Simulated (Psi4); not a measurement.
Run report: C₃H₃F₃, property calculation

C₃H₃F₃, SMILES FC1C(F)C1F, computed with PBE0/def2-TZVPP, RKS, dispersion D4 (Psi4 1.11).

The geometry was optimised with PBE0/def2-TZVP.

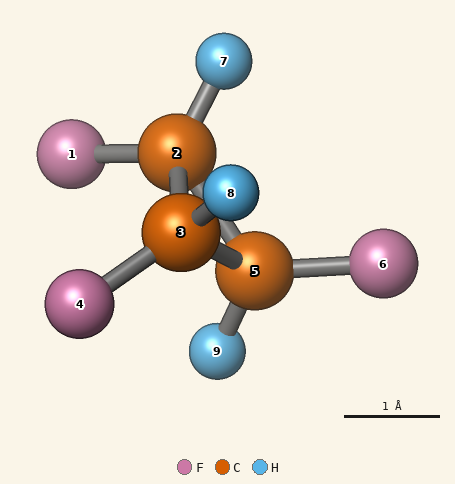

The structure as given in the input (ball-and-stick view, seen at a tilt; atoms are numbered from 1 in the order of the input). Bond lengths as drawn: C–C 1.49 to 1.51 Å, C–F 1.35 to 1.36 Å and C–H 1.09 Å.

### The input (input.inp)
```
memory 5500 MB

molecule geom {
  F
  C 1 1.351125
  C 2 1.505286 1 119.54538
  F 3 1.351075 2 119.55912 1 -0.03563
  C 3 1.487035 4 117.60058 2 -68.89782
  F 5 1.355838 3 120.18819 4 -140.23614
  H 2 1.08515 1 113.57468 5 146.32668
  H 3 1.085164 4 113.57886 5 -146.31974
  H 5 1.08605 6 114.09202 3 -144.16706
  symmetry c1
}

set basis def2-TZVPP
set scf_type df
set dft_radial_points 99
set dft_spherical_points 590

energy_value, wavefunction = energy("pbe0-d4", return_wfn=True)
oeprop(wavefunction, "DIPOLE", "MULLIKEN_CHARGES", "LOWDIN_CHARGES", "WIBERG_LOWDIN_INDICES")
```

Machine: 2 threads of AMD EPYC (Zen 3), 64 GiB of memory available, shared host.

Run as:
```bash
psi4 -i input.inp -o input.out -n 2
```

### Output
```
Psi4 1.11 release

   => Loading Basis Set <=

    Name: DEF2-TZVPP
    Role: ORBITAL
    Keyword: BASIS

   => PBE0-D4(BJ,EEQ)ATM: Empirical Dispersion <=

        a1 =       0.400856
        a2 =       5.029288
       alp =      16.000000
        s6 =       1.000000
        s8 =       1.200655
        s9 =       1.000000
        ga =       3.000000
        gc =       2.000000
        wf =       6.000000

         ---------------------------------------------------------
                                   SCF
                              RKS Reference
                        2 Threads,   5245 MiB Core
         ---------------------------------------------------------

  ==> Geometry <==

    Molecular point group: c1
    Full point group: C1

    Geometry (in Angstrom), charge = 0, multiplicity = 1:

       Center              X                  Y                   Z               Mass
    ------------   -----------------  -----------------  -----------------  -----------------
         F           -0.494054308669     0.695133211943    -1.651255134976    18.998403162730
         C           -0.494054308669     0.695133211943    -0.300130134976    12.000000000000
         C           -0.494054308669    -0.614413538035     0.442145589684    12.000000000000
         F           -0.494785137304    -1.773777958403    -0.251595905615    18.998403162730
         C            0.735608866516     0.220021264127     0.388107383200    12.000000000000
         F            1.180571649851     0.851440340533     1.502385065665    18.998403162730
         H           -1.067383331918     1.507837946665     0.133869136637     1.007825032230
         H           -1.067118051331    -0.658965102858     1.362577016687     1.007825032230
         H            1.526649147896    -0.146737428342    -0.259386197643     1.007825032230

  Running in c1 symmetry.

  Rotational constants: A =      0.15740  B =      0.10603  C =      0.07072 [cm^-1]
  Rotational constants: A =   4718.69407  B =   3178.56673  C =   2120.21360 [MHz]
  Nuclear repulsion =  245.542662586540018

  Charge       = 0
  Multiplicity = 1
  Electrons    = 48
  Nalpha       = 24
  Nbeta        = 24

  ==> Algorithm <==

  SCF Algorithm Type is DF.
  DIIS enabled.
  MOM disabled.
  Fractional occupation disabled.
  Guess Type is SAD.
  Energy threshold   = 1.00e-06
  Density threshold  = 1.00e-06
  Integral threshold = 1.00e-12

  ==> Primary Basis <==

  Basis Set: DEF2-TZVPP
    Blend: DEF2-TZVPP
    Number of shells: 84
    Number of basis functions: 228
    Number of Cartesian functions: 261
    Spherical Harmonics?: true
    Max angular momentum: 3

  ==> DFT Potential <==

   => LibXC <=

    Version 7.1.2

   => Composite Functional: PBE0-D4BJEEQATM <=

    PBE0-d4bjeeqatm Hyb-GGA Exchange-Correlation Functional

    Deriv               =              1
    GGA                 =           TRUE
    Meta                =          FALSE

    Exchange Hybrid     =           TRUE
    MP2 Hybrid          =          FALSE

   => Exchange Functionals <=

    0.7500   Perdew, Burke & Ernzerhof

   => Exact (HF) Exchange <=

    0.2500               HF

   => Correlation Functionals <=

    1.0000   Perdew, Burke & Ernzerhof

   => LibXC Density Thresholds  <==

    XC_HYB_GGA_XC_PBEH:  1.00E-15

   => Molecular Quadrature <=

    Radial Scheme          =       TREUTLER
    Pruning Scheme         =           NONE
    Nuclear Scheme         =       TREUTLER

    Blocking Scheme        =         OCTREE
    BS radius alpha        =              1
    Pruning alpha          =              1
    Radial Points          =             99
    Spherical Points       =            590
    Total Points           =         497879
    Total Blocks           =           3536
    Max Points             =            256
    Max Functions          =            216
    Weights Tolerance      =       1.00E-15

   => Loading Basis Set <=

    Name: (DEF2-TZVPP AUX)
    Role: JKFIT
    Keyword: DF_BASIS_SCF

  ==> Integral Setup <==

  DFHelper Memory: AOs need 0.202 GiB; user supplied 1.470 GiB.
  SCF_SUBTYPE=INCORE selected. In-core MEM_DF algorithm will be used.
  Using in-core AOs.

  ==> MemDFJK: Density-Fitted J/K Matrices <==

    J tasked:                   Yes
    K tasked:                   Yes
    wK tasked:                   No
    Memory [MiB]:              1505
    Algorithm:                 Core
    Schwarz Cutoff:           1E-12
    Mask sparsity (%):       4.4090
    Fitting Condition:        1E-10

   => Auxiliary Basis Set <=

  Basis Set: (DEF2-TZVPP AUX)
    Blend: DEF2-UNIVERSAL-JKFIT
    Number of shells: 168
    Number of basis functions: 510
    Number of Cartesian functions: 606
    Spherical Harmonics?: true
    Max angular momentum: 4

  Cached 100.0% of DFT collocation blocks in 2.371 [GiB].

  Minimum eigenvalue in the overlap matrix is 2.9672813006E-04.
  Reciprocal condition number of the overlap matrix is 3.4254238570E-05.
    Using symmetric orthogonalization.

  ==> Pre-Iterations <==

  SCF Guess: Superposition of Atomic Densities via on-the-fly atomic UHF (no occupation information).

   -------------------------
    Irrep   Nso     Nmo
   -------------------------
     A        228     228
   -------------------------
    Total     228     228
   -------------------------

  ==> Iterations <==

                           Total Energy        Delta E     RMS |[F,P]|

   @DF-RKS iter SAD:  -415.12916278961183   -4.15129e+02   0.00000e+00
   @DF-RKS iter   1:  -415.18384084895155   -5.46781e-02   2.64942e-03 DIIS/ADIIS
   @DF-RKS iter   2:  -415.19834335245554   -1.45025e-02   2.46084e-03 DIIS/ADIIS
   @DF-RKS iter   3:  -415.34389683269450   -1.45553e-01   3.86919e-04 DIIS/ADIIS
   @DF-RKS iter   4:  -415.34587592084097   -1.97909e-03   1.64371e-04 DIIS/ADIIS
   @DF-RKS iter   5:  -415.34627101328778   -3.95092e-04   2.25989e-05 DIIS
   @DF-RKS iter   6:  -415.34627917784718   -8.16456e-06   2.90389e-06 DIIS
   @DF-RKS iter   7:  -415.34627932880591   -1.50959e-07   1.51416e-06 DIIS
   @DF-RKS iter   8:  -415.34627936303008   -3.42242e-08   4.40148e-07 DIIS
  Energy and wave function converged.

  ==> Post-Iterations <==

   Electrons on quadrature grid:
      Ntotal   =   47.9999991570 ; deviation = -8.430e-07

    Orbital Energies [Eh]
    ---------------------

    Doubly Occupied:

       1A    -24.787601     2A    -24.787583     3A    -24.786549
       4A    -10.329492     5A    -10.329194     6A    -10.325967
       7A     -1.272462     8A     -1.261439     9A     -1.259360
      10A     -0.920797    11A     -0.671370    12A     -0.668145
      13A     -0.600651    14A     -0.587498    15A     -0.523284
      16A     -0.522548    17A     -0.511815    18A     -0.509712
      19A     -0.465086    20A     -0.438650    21A     -0.434191
      22A     -0.415555    23A     -0.318026    24A     -0.315755

    Virtual:

      25A      0.013931    26A      0.066591    27A      0.088175
      28A      0.094709    29A      0.116078    30A      0.116499
      31A      0.155327    32A      0.164144    33A      0.203412
      34A      0.243359    35A      0.254420    36A      0.295332
      37A      0.309340    38A      0.330793    39A      0.332615
      40A      0.354853    41A      0.357516    42A      0.359075
      43A      0.369965    44A      0.402518    45A      0.421577
      46A      0.435537    47A      0.451044    48A      0.469774
      49A      0.503961    50A      0.534982    51A      0.542180
      52A      0.691836    53A      0.694627    54A      0.697809
      55A      0.726171    56A      0.741908    57A      0.755889
      58A      0.759188    59A      0.822861    60A      0.824639
      61A      0.863775    62A      0.864185    63A      0.945471
      64A      0.946372    65A      0.959785    66A      0.983877
      67A      1.016395    68A      1.020893    69A      1.028799
      70A      1.040226    71A      1.052038    72A      1.086720
      73A      1.150986    74A      1.153971    75A      1.181810
      76A      1.203755    77A      1.232295    78A      1.272724
      79A      1.296993    80A      1.366838    81A      1.400835
      82A      1.477375    83A      1.478406    84A      1.491643
      85A      1.503658    86A      1.549642    87A      1.585739
      88A      1.629676    89A      1.791189    90A      1.804697
      91A      1.887535    92A      1.953272    93A      2.057088
      94A      2.059956    95A      2.067914    96A      2.106784
      97A      2.197399    98A      2.220755    99A      2.226613
     100A      2.251253   101A      2.324163   102A      2.347486
     103A      2.347749   104A      2.392659   105A      2.436491
     106A      2.440632   107A      2.523907   108A      2.533030
     109A      2.552326   110A      2.588236   111A      2.602909
     112A      2.637444   113A      2.662092   114A      2.714614
     115A      2.725494   116A      2.799255   117A      2.822900
     118A      2.840518   119A      2.897552   120A      2.944727
     121A      2.971283   122A      3.003553   123A      3.015009
     124A      3.032943   125A      3.045392   126A      3.058573
     127A      3.105872   128A      3.114599   129A      3.129534
     130A      3.161545   131A      3.177503   132A      3.230852
     133A      3.254683   134A      3.304956   135A      3.306637
     136A      3.351176   137A      3.355192   138A      3.383380
     139A      3.490110   140A      3.531378   141A      3.566401
     142A      3.599290   143A      3.644905   144A      3.661553
     145A      3.690800   146A      3.716760   147A      3.779669
     148A      3.786925   149A      3.819881   150A      3.858566
     151A      3.883213   152A      3.914048   153A      3.941229
     154A      3.957167   155A      3.987252   156A      4.024593
     157A      4.031322   158A      4.059387   159A      4.062027
     160A      4.105577   161A      4.127204   162A      4.152659
     163A      4.185293   164A      4.205368   165A      4.260004
     166A      4.456123   167A      4.506654   168A      4.507603
     169A      4.651309   170A      4.683437   171A      4.728512
     172A      4.755651   173A      4.847381   174A      4.875529
     175A      4.912609   176A      5.088545   177A      5.110881
     178A      5.142006   179A      5.192785   180A      5.201340
     181A      5.217888   182A      5.290075   183A      5.493539
     184A      5.509513   185A      5.536691   186A      5.583704
     187A      6.880346   188A      6.883479   189A      6.884300
     190A      6.885364   191A      6.886499   192A      6.888166
     193A      6.980746   194A      6.995370   195A      7.003952
     196A      7.023385   197A      7.040541   198A      7.057223
     199A      7.243936   200A      7.280317   201A      7.310298
     202A      7.343785   203A      7.386535   204A      7.405902
     205A      7.410250   206A      7.650193   207A      7.651066
     208A      8.416847   209A      8.423251   210A      8.424950
     211A      8.438110   212A      8.440807   213A      8.477860
     214A      8.765391   215A      8.824910   216A      8.878969
     217A      8.883142   218A      8.939278   219A      8.989958
     220A      8.995217   221A      9.019147   222A      9.037067
     223A     23.116219   224A     23.122199   225A     23.126413
     226A     57.255205   227A     57.423329   228A     57.458674

    Final Occupation by Irrep:
              A
    DOCC [    24 ]
    NA   [    24 ]
    NB   [    24 ]

  @DF-RKS Final Energy:  -415.34627936303008

   => Energetics <=

    Nuclear Repulsion Energy =            245.5426625865400183
    One-Electron Energy =               -1061.5048991786375154
    Two-Electron Energy =                 437.3422287464894112
    DFT Exchange-Correlation Energy =     -36.7219404031890519
    Empirical Dispersion Energy =          -0.0043311142329032
    VV10 Nonlocal Energy =                  0.0000000000000000
    Total Energy =                       -415.3462793630300780

Computation Completed

Properties will be evaluated at   0.000000,   0.000000,   0.000000 [a0]

Properties computed using the SCF density matrix

 Multipole Moments:

 ------------------------------------------------------------------------------------
     Multipole            Electronic (a.u.)      Nuclear  (a.u.)        Total (a.u.)
 ------------------------------------------------------------------------------------

 L = 1.  Multiply by 2.5417464519 to convert [e a0] to [Debye]
 Dipole X            :          0.5492976           -0.7507143           -0.2014167
 Dipole Y            :         -0.6576567            0.8725648            0.2149081
 Dipole Z            :         -1.1586503            1.5374872            0.3788369
 Magnitude           :                                                    0.4798662

 ------------------------------------------------------------------------------------

	total time  =         23 seconds =       0.38 minutes

Properties will be evaluated at   0.000000,   0.000000,   0.000000 [a0]
OEProp: No title given, name of density matrix used for the following properties is 'SCF density'

 Multipole Moments:

 ------------------------------------------------------------------------------------
     Multipole            Electronic (a.u.)      Nuclear  (a.u.)        Total (a.u.)
 ------------------------------------------------------------------------------------

 L = 1.  Multiply by 2.5417464519 to convert [e a0] to [Debye]
 Dipole X            :          0.5492976           -0.7507143           -0.2014167
 Dipole Y            :         -0.6576567            0.8725648            0.2149081
 Dipole Z            :         -1.1586503            1.5374872            0.3788369
 Magnitude           :                                                    0.4798662

 ------------------------------------------------------------------------------------
  Mulliken Charges: (a.u.)
   Center  Symbol    Alpha    Beta     Spin     Total
       1     F     4.59628  4.59628  0.00000 -0.19256
       2     C     2.94149  2.94149  0.00000  0.11702
       3     C     2.94144  2.94144  0.00000  0.11711
       4     F     4.59627  4.59627  0.00000 -0.19253
       5     C     2.94612  2.94612  0.00000  0.10776
       6     F     4.59989  4.59989  0.00000 -0.19978
       7     H     0.46107  0.46107  0.00000  0.07786
       8     H     0.46109  0.46109  0.00000  0.07783
       9     H     0.45635  0.45635  0.00000  0.08729

   Total alpha = 24.00000, Total beta = 24.00000, Total charge =  0.00000

  Lowdin Charges: (a.u.)
   Center  Symbol    Alpha    Beta     Spin     Total
       1     F     4.41352  4.41352  0.00000  0.17295
       2     C     3.09211  3.09211  0.00000 -0.18422
       3     C     3.09216  3.09216  0.00000 -0.18433
       4     F     4.41349  4.41349  0.00000  0.17301
       5     C     3.09587  3.09587  0.00000 -0.19173
       6     F     4.42079  4.42079  0.00000  0.15842
       7     H     0.49212  0.49212  0.00000  0.01575
       8     H     0.49211  0.49211  0.00000  0.01579
       9     H     0.48782  0.48782  0.00000  0.02436

  Total alpha = 24.00000, Total beta = 24.00000, Total charge = -0.00000

  Wiberg Bond Indices using Orthogonal Lowdin Orbitals:

  Irrep: 1 Size: 9 x 9

                 1                   2                   3                   4                   5

    1     0.00000000000000     1.68847553525075     0.08945698364397     0.00660455533424     0.09749711583283
    2     1.68847553525075     0.00000000000000     1.12529670209185     0.08944604195940     1.15573940302214
    3     0.08945698364397     1.12529670209185     0.00000000000000     1.68864414623516     1.15586368129271
    4     0.00660455533424     0.08944604195940     1.68864414623516     0.00000000000000     0.09744815805682
    5     0.09749711583283     1.15573940302214     1.15586368129271     0.09744815805682     0.00000000000000
    6     0.00774369290610     0.09133618906357     0.09136343851432     0.00774148748447     1.67746848385533
    7     0.07352267454432     0.92949831938245     0.10734722522154     0.00672926248079     0.10679167142098
    8     0.00673329451697     0.10737141488736     0.92941469175603     0.07351803181945     0.10684445585468
    9     0.00848522945754     0.11110983458089     0.11110106078183     0.00847127410010     0.91606359335997

                 6                   7                   8                   9

    1     0.00774369290610     0.07352267454432     0.00673329451697     0.00848522945754
    2     0.09133618906357     0.92949831938245     0.10737141488736     0.11110983458089
    3     0.09136343851432     0.10734722522154     0.92941469175603     0.11110106078183
    4     0.00774148748447     0.00672926248079     0.07351803181945     0.00847127410010
    5     1.67746848385533     0.10679167142098     0.10684445585468     0.91606359335997
    6     0.00000000000000     0.00736077429694     0.00736932899802     0.07106079413238
    7     0.00736077429694     0.00000000000000     0.00619758620643     0.00859297274670
    8     0.00736932899802     0.00619758620643     0.00000000000000     0.00859841215165
    9     0.07106079413238     0.00859297274670     0.00859841215165     0.00000000000000

  Atomic Valences:

 #  #
 Irrep: 1
      1:    1.978519081486710
      2:    5.298273440238419
      3:    5.298487929537410
      4:    1.978602957470429
      5:    5.313716562695462
      6:    1.961444189251116
      7:    1.246040486300151
      8:    1.246047216190592
      9:    1.243483171311049

    Psi4 run time: 0:00:22.86
```

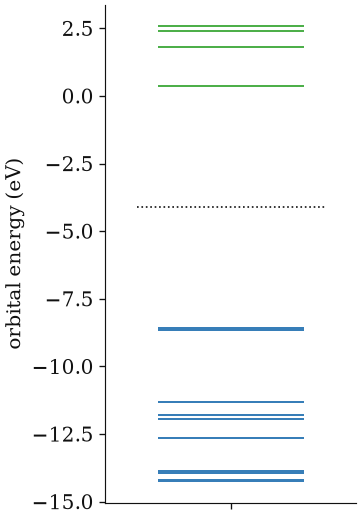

Orbital energies near the frontier; the dotted line parts filled from empty levels, and levels within 0.02 eV of each other stand side by side. Highest filled −8.59 eV, lowest empty 0.38 eV, 8.97 eV apart.

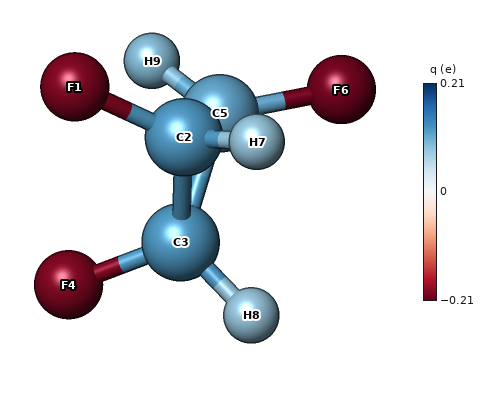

Mulliken charges, as the colour of each atom (ball-and-stick view, seen at a tilt; atoms are numbered from 1 in the order of the input; Mulliken charges depend strongly on the basis). By element: F −0.20 to −0.19, C +0.11 to +0.12 and H +0.08 to +0.09 e.

### Results in brief

| quantity | value |
| --- | --- |
| outcome | converged |
| total energy | −415.346279 hartree |
| dispersion energy | −0.004331 hartree |
| basis functions | 228 |
| HOMO | −8.59 eV |
| LUMO | 0.38 eV |
| dipole moment | 1.22 D |
| wall time | 25 s (CPU time 79 s) |
| peak memory | 2.9 GiB |
